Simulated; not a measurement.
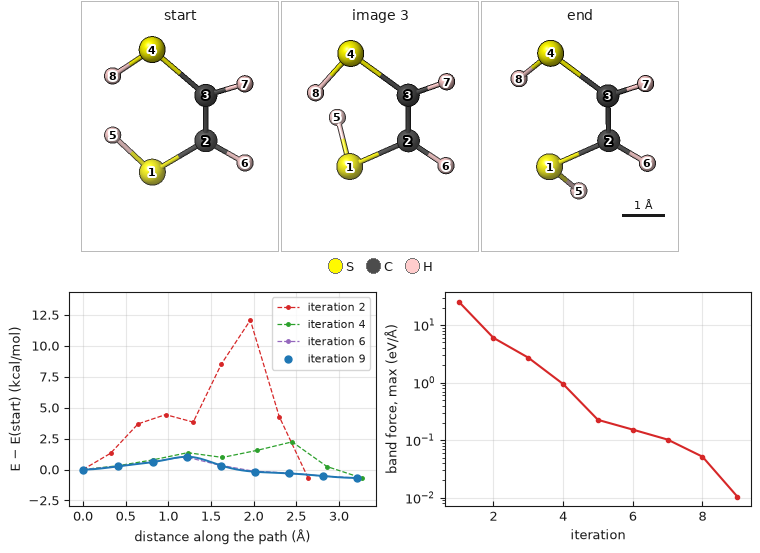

NEB run on C2H4S2. Images are numbered from 0 (start) to 8 (end). The plot follows the band through its iterations. Style: ball-and-stick. Shown from a free direction.

Theory: RKS PBE/STO-3G. Settings: 7 movable images; climbing image; force threshold 0.05 eV/Å; iteration limit 60; starting path through a guess of the saddle point.

Question: Judge this run.

Answer: The result is final at these settings. The band converged in 9 iterations. The largest component of the band force went from 26 to 0.011 eV/Å. The climbing image converged on the top of the path. Its vibrational analysis gives one imaginary mode (173i cm⁻¹), as a transition state must have. The first iteration put the highest image at 96.15 kcal/mol. The highest point, image 3, lies 1.03 kcal/mol above the start and 1.71 kcal/mol above the end; the end is at −0.68 kcal/mol relative to the start.

Limits of the set-up: STO-3G is a minimal basis, so the numbers are rough.

Wall times: PBE/STO-3G vibrational analysis, 62 s; PBE/STO-3G path search (8 atoms), 2.1 min. They ran on one thread (processor not recorded). The times give a sense of scale, and aren't a controlled comparison. The program was a development build.
